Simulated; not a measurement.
# States layer by layer in W₂CO₂ MXene monolayer

The density of states of W₂CO₂ MXene monolayer, projected onto the atoms of each layer (PBE-D3(BJ), 18 × 18 k-points in the plane). Symbols along the top name the layers, the dashed line is the Fermi level. The brightest or darkest 1 % of values share one colour.

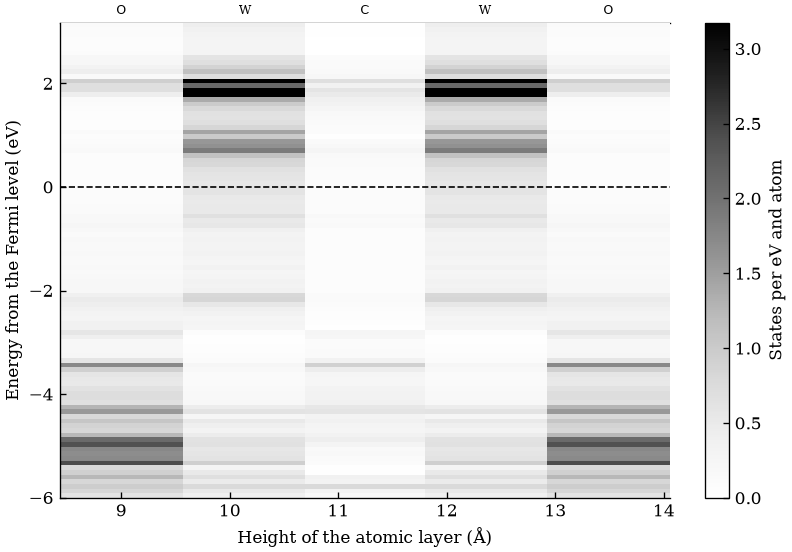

Within 1 eV of the Fermi level the W layers at 10.1 and 12.3 Å have the most states, 0.78 per eV and atom, and several layers, among them the O one at 9.0 Å, the fewest, 0.12. Only some of the empty bands were computed, so the map stops below the last of them and may lack states near its top. Spin–orbit coupling is left out. Whether such a sheet can be made isn't tested here.

Run time: 25 s on 4 threads of Arm Neoverse V1, shared host (SCF, bands and DOS, PBE-D3(BJ), W2CO2, 5 atoms, k-mesh 18×18×1, cutoff 420 eV).
